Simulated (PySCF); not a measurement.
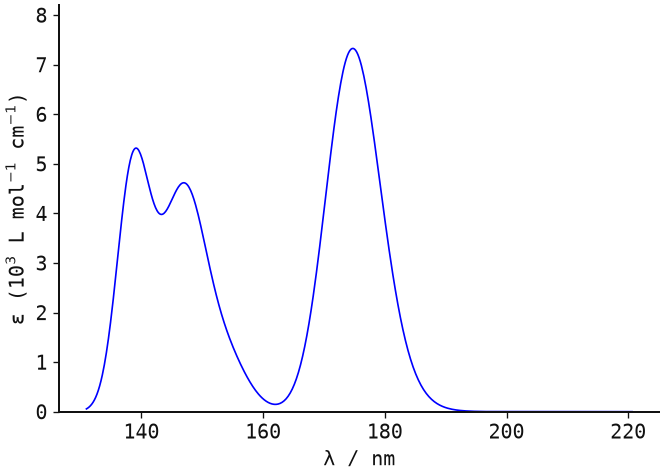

Computed absorption of C₄H₇BO, SMILES BCOC1C=C1. Vertical TDHF excitations, HF/def2-SVPD with PySCF, at a PBE0-D3(BJ)/def2-SVP geometry (no frequency check), gas phase. Only the first 10 singlet excitations are included; each is broadened by a Gaussian of 1/e half-width 0.25 eV.

### Where is the lowest singlet, and is it bright?

S1 lies at 6.82 eV (182 nm) with f = 0.002, mainly HOMO−3 → LUMO+1 (58 %); it is dark or nearly so.

### Where is the maximum of the broadened curve, and how high is it?

At about 7.1 eV (175 nm), with ε near 7300 L mol⁻¹ cm⁻¹.

### Does any vertical transition fall in the visible?

No singlet lies below 3.1 eV (beyond 400 nm), so at this level no vertical transition falls in the visible.

Note: one conformer of a flexible molecule; core orbitals are frozen in the response.

Timing: the TDDFT HF/def2-SVPD run behind this (13 atoms in its input) took 28 s of wall time on one thread of Arm Neoverse N1, with a peak memory of 0.81 GiB. The host was shared with other jobs.
